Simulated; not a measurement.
# Calculations on BH2SF

## 1. Relaxation

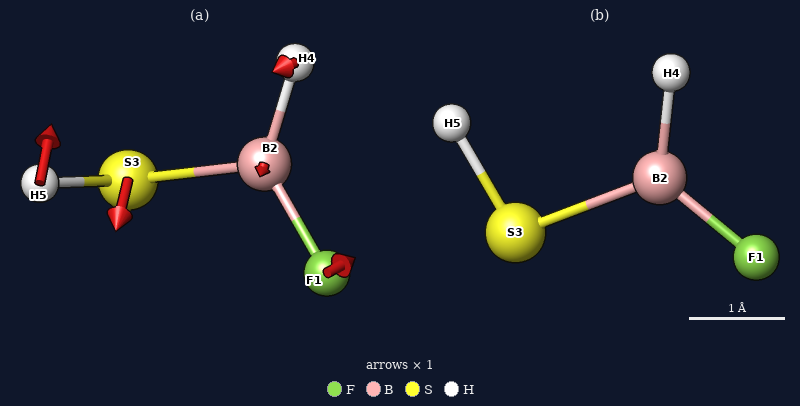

The structure of BH$_{2}$SF before (left) and after (right) a relaxation, at one scale. The red arrows give the displacements, at their true length.

The picture is a ball-and-stick view, seen at a tilt.

The run was meant to prepare an end point of a later path (torsion) calculation, from a guessed geometry; whether the relaxed structure still is that end point isn't judged here.

Theory: RKS B3LYP-D4/def2-SVP.

The input:
```yaml
crystal:
  periodic: [false, false, false]
  atoms:
    - { symbol: F, position_ang: [-1.3056, -0.3844, -1.0407] }
    - { symbol: B, position_ang: [-0.3737, -0.4569, -0.0025] }
    - { symbol: S, position_ang: [1.3249, 0.2496, -0.264] }
    - { symbol: H, position_ang: [-0.5769, -0.9738, 1.0119] }
    - { symbol: H, position_ang: [0.9812, 1.4919, 0.2539] }
basis:
  gaussian: { orbitals: def2-SVP }
hamiltonian:
  xc: b3lyp
  dispersion: d4
relax:
  f_tol: 0.015
  max_steps: 40
```

Launched with:
```bash
dft run input.yaml --threads 1 --pin off --max-ram 2048MiB --backend cpu --events-out ev --progress --plain --runs-dir out
```

Summarise the run.

The largest move after the best rigid fit is that of H5, 0.77 Å. Largest moves by element: H 0.77 Å, S 0.72 Å, F 0.47 Å, B 0.16 Å. Among the contacts that change: F1–B2 1.397 → 1.325 Å, B2–S3 1.858 → 1.803 Å, B2–H4 1.156 → 1.204 Å, S3–H5 1.389 → 1.351 Å. Among the angles between lasting bonds that change: S3–B2–H4 117.0° → 122.7°, F1–B2–H4 123.9° → 119.3°. Among other motions, groups turn about B2–S3 by about 90°. Over 10 geometry steps the energy falls by 0.792 eV. The largest force component goes from 3 to 0.013 eV/Å. The run took roughly 18 core-seconds on a shared host.

## 2. Relaxation

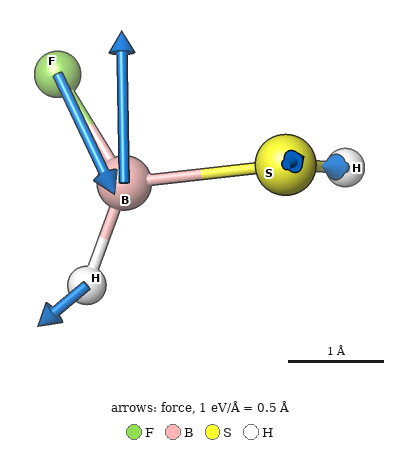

Starting geometry of BH$_{2}$SF with the computed forces as blue arrows. Style: ball-and-stick. Shown face on.

The run was meant to prepare an end point of a later path (torsion) calculation, from a guessed geometry; whether the relaxed structure still is that end point isn't judged here.

Computed with RKS B3LYP-D4/def2-SVP.

Input
```yaml
crystal:
  periodic: [false, false, false]
  atoms:
    - { symbol: F, position_ang: [-1.3056, -0.3844, -1.0407] }
    - { symbol: B, position_ang: [-0.3737, -0.4569, -0.0025] }
    - { symbol: S, position_ang: [1.3249, 0.2496, -0.264] }
    - { symbol: H, position_ang: [-0.5769, -0.9738, 1.0119] }
    - { symbol: H, position_ang: [1.8245, -0.92786, -0.8059] }
basis:
  gaussian: { orbitals: def2-SVP }
hamiltonian:
  xc: b3lyp
  dispersion: d4
relax:
  f_tol: 0.015
  max_steps: 40
output:
  orbitals: {}
```

Command:
```bash
dft run input.yaml --threads 1 --pin off --max-ram 2048MiB --backend cpu --events-out ev --progress --plain --runs-dir out
```

**What follows when this structure is relaxed?**

It isn't relaxed: the largest force vector, on B2, is 3.29 eV/Å. The final displacements have little in common with the starting forces (cosine between the two patterns 0.14). The largest move after the best rigid fit is that of H5, 0.76 Å. Largest moves by element: H 0.76 Å, S 0.69 Å, F 0.41 Å, B 0.13 Å. Some distances before and after: F1–B2 1.397 → 1.326 Å, B2–S3 1.858 → 1.799 Å, B2–H4 1.156 → 1.204 Å, S3–H5 1.389 → 1.355 Å. Among the angles between lasting bonds that change: F1–B2–H4 123.9° → 119.8°, B2–S3–H5 93.5° → 96.6°, F1–B2–S3 119.0° → 121.3°. Among other motions, groups turn about B2–S3 by about 90°. After 10 accepted moves (12 points after the start) the energy has fallen by 18.7 kcal/mol. Largest force component: 3.2 eV/Å at the start, 0.0057 eV/Å at the end. The line search rejected the trial steps at points 1, 8 of the run, counted from 0. The run took about 21 core-seconds on a shared host.

## 3. Path

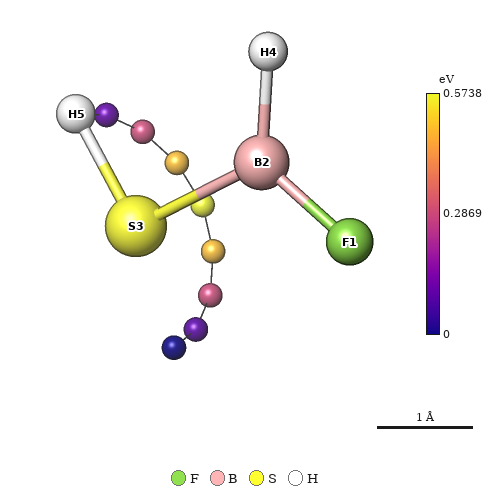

A search for the minimum-energy path of BH$_{2}$SF by the nudged elastic band. Images are numbered from 0 (start) to 8 (end). The start is drawn whole; smaller spheres mark the moving atoms (H) in the later images, joined by lines and coloured by the energy of the image relative to the start. The picture is a ball-and-stick view, seen at a tilt.

Theory: RKS B3LYP-D4/def2-SVP.

The input:
```yaml
crystal:
  periodic: [false, false, false]
  atoms:
    - { symbol: F, position_ang: [-1.13648, -0.89659, -1.070668] }
    - { symbol: B, position_ang: [-0.418507, -0.3387, -0.10745] }
    - { symbol: S, position_ang: [0.975625, 0.700834, -0.585091] }
    - { symbol: H, position_ang: [-0.715334, -0.540552, 1.042096] }
    - { symbol: H, position_ang: [1.344595, 1.001409, 0.679713] }
basis:
  gaussian: { orbitals: def2-SVP }
hamiltonian:
  xc: b3lyp
  dispersion: d4
neb:
  order_check: false
  images: 7
  f_tol: 0.05
  max_iterations: 60
  final_atoms:
    - { symbol: F, position_ang: [-0.74429124, -0.60290639, -1.10835398] }
    - { symbol: B, position_ang: [-0.43062798, -0.34299079, 0.15330553] }
    - { symbol: S, position_ang: [0.96387583, 0.71399678, 0.57149822] }
    - { symbol: H, position_ang: [-1.08613556, -0.81876802, 1.04377896] }
    - { symbol: H, position_ang: [1.34707796, 0.97706943, -0.70162872] }
  initial_path:
    images:
      - { positions_ang: [[-1.13648, -0.89659, -1.070668], [-0.418507, -0.3387, -0.10745], [0.975625, 0.700834, -0.585091], [-0.715334, -0.540552, 1.042096], [1.344595, 1.001409, 0.679713]] }
      - { positions_ang: [[-1.15172247, -0.91238454, -1.08074615], [-0.42617834, -0.33950019, -0.10709773], [0.98035343, 0.70712183, -0.58470874], [-0.69753348, -0.52699009, 1.037753], [1.34497985, 0.99815399, 0.69339962]] }
      - { positions_ang: [[-1.16696493, -0.92817908, -1.09082429], [-0.43384967, -0.34030038, -0.10674547], [0.98508186, 0.71340966, -0.58432649], [-0.67973296, -0.51342818, 1.03341001], [1.34536471, 0.99489898, 0.70708624]] }
      - { positions_ang: [[-1.1822074, -0.94397361, -1.10090244], [-0.44152101, -0.34110057, -0.1063932], [0.9898103, 0.71969749, -0.58394423], [-0.66193245, -0.49986627, 1.02906701], [1.34574956, 0.99164396, 0.72077286]] }
      - { positions_ang: [[-1.19744986, -0.95976815, -1.11098058], [-0.44919235, -0.34190077, -0.10604094], [0.99453873, 0.72598532, -0.58356198], [-0.64413193, -0.48630436, 1.02472401], [1.34613441, 0.98838895, 0.73445948]] }
      - { positions_ang: [[-1.08416021, -0.87055271, -1.11032393], [-0.44455126, -0.34217327, -0.04120432], [0.986873, 0.72298819, -0.29479693], [-0.75463284, -0.56942027, 1.02948775], [1.3463703, 0.98555907, 0.37543743]] }
      - { positions_ang: [[-0.97087055, -0.78133727, -1.10966728], [-0.43991017, -0.34244578, 0.0236323], [0.97920728, 0.71999105, -0.00603188], [-0.86513375, -0.65253619, 1.03425148], [1.34660618, 0.98272919, 0.01641538]] }
      - { positions_ang: [[-0.85758089, -0.69212183, -1.10901063], [-0.43526907, -0.34271828, 0.08846891], [0.97154155, 0.71699391, 0.28273317], [-0.97563466, -0.7356521, 1.03901522], [1.34684207, 0.97989931, -0.34260667]] }
      - { positions_ang: [[-0.74429124, -0.60290639, -1.10835398], [-0.43062798, -0.34299079, 0.15330553], [0.96387583, 0.71399678, 0.57149822], [-1.08613556, -0.81876802, 1.04377896], [1.34707796, 0.97706943, -0.70162872]] }
```

Command:
```bash
dft run input.yaml --threads 1 --pin off --max-ram 2048MiB --backend cpu --events-out ev --progress --plain --runs-dir out
```

What moves, how far, and at what cost in energy?

The motion is a rotation about the B2–S3 bond by about 180°. No bond forms or breaks between the ends. Bond angles that change up to the highest image, for instance: B2–S3–H5 95.2° → 90.6°, F1–B2–H4 119.3° → 117.2°. Forward barrier 0.57 eV, backward barrier 0.59 eV, with image 4 at the top; the reaction energy is −0.02 eV. The band is converged. At the top, the vibrational analysis gives one imaginary mode (484i cm⁻¹), as a transition state must have.
